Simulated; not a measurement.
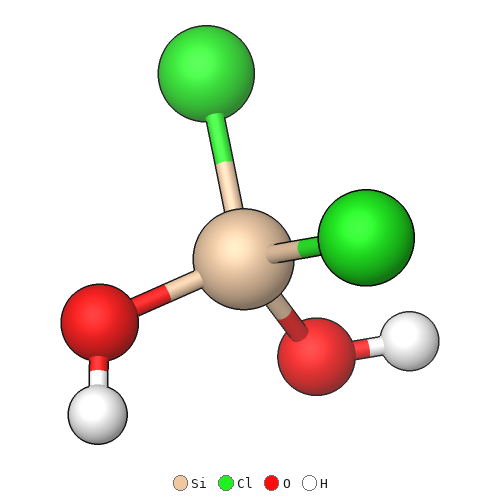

The picture shows a molecular structure as a ball-and-stick model. Every bond is drawn as one stick, whatever its order.

Computed geometry: PBE0-D4/def2-TZVP optimisation.

> Which formula does it have?

Cl₂H₂O₂Si, 7 atoms: 2 chlorine, 2 hydrogen, 2 oxygen and 1 silicon.

> What is the point group of this geometry?

C1.

> How many sets of symmetry-equivalent atoms are there?

7: 1 Si, 1 Cl, 1 Cl, 1 O, 1 O, 1 H, 1 H.

> How many bonds of each kind are drawn?

2 Cl–Si, 2 O–Si, 2 O–H. Sticks follow a distance rule.

More results for the same structure follow; atom numbers are the same in all pictures, views and colours differ.

### Vibrations

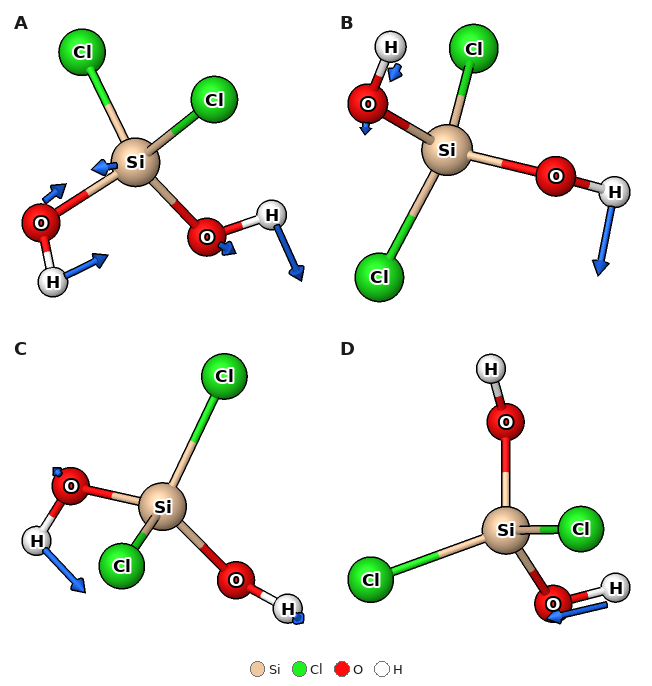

4 normal modes of one molecule or complex, as arrows. Harmonic vibrations computed with RKS PBE0-D4/def2-TZVP at a stationary point of the same level.

> Match the panels to the wavenumbers 267 cm⁻¹, 816 cm⁻¹, 1013 cm⁻¹, 3916 cm⁻¹.

A: 1013 cm⁻¹
B: 267 cm⁻¹
C: 816 cm⁻¹
D: 3916 cm⁻¹, O–H stretching

### Electronic properties

Properties computed with RKS r2SCAN0-D4/def2-TZVPP.

> Estimate the dispersion correction.

−5.8 kJ/mol.

### Dipole moment

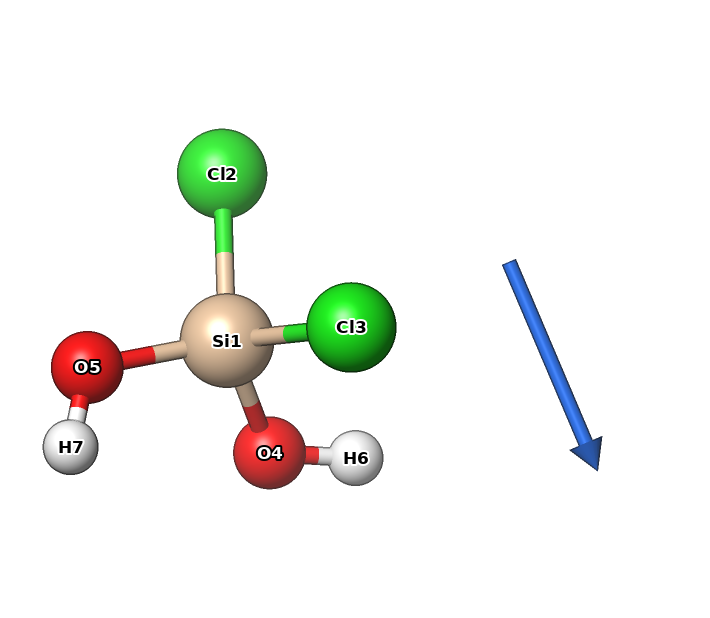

The arrow beside the molecule shows the direction of the dipole moment, from the negative to the positive end (its length means nothing). Properties computed with RKS PBE0-D4/def2-TZVP.

> Estimate the dipole moment.

2.04 D; it points from the side of Cl2 to the side of H6 (the outermost atoms at the two ends).

Wall-clock times with 7 atoms in the input: r2SCAN0-D4/def2-TZVPP, 3 s on 4 threads; PBE0-D4/def2-TZVP relaxation, 11 s on one NVIDIA H100 GPU, with 4 threads; PBE0-D4/def2-TZVP vibrational analysis, 45 s on one NVIDIA H100 GPU, with 4 threads. They ran on 4 threads of AMD EPYC 7R13, plus one NVIDIA H100 GPU for 2 of the runs. This isn't a like-for-like benchmark. The hosts and some GPUs were shared, and the program was a development build.
